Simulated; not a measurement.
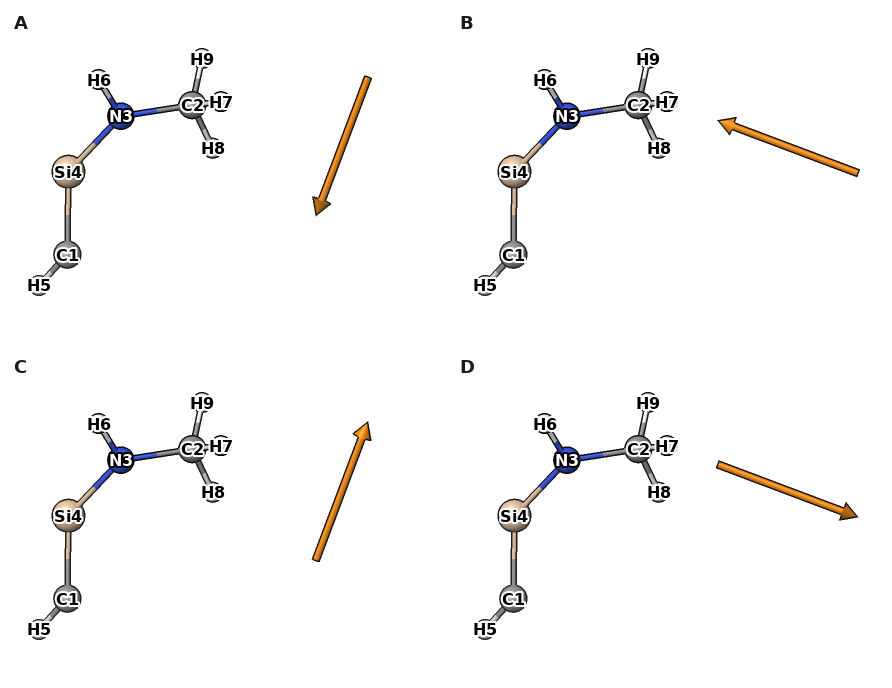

The same molecule four times, each with an arrow. Computed geometry: PBE-D4/def2-SVP optimisation. No frequency run is at hand to confirm it as a minimum. Level of theory: RKS PBE-D4/def2-SVP.

### Which arrow points along the dipole moment, from the negative to the positive end?

C. The dipole moment is 3.40 D; it points from the side of H5 to the side of H9 (the outermost atoms at the two ends).

Time and hardware: the run behind this (9 atoms in its input) took 43 s (wall time) on 2 threads of Arm Neoverse V1. The host was shared with other jobs. The program was a development build.
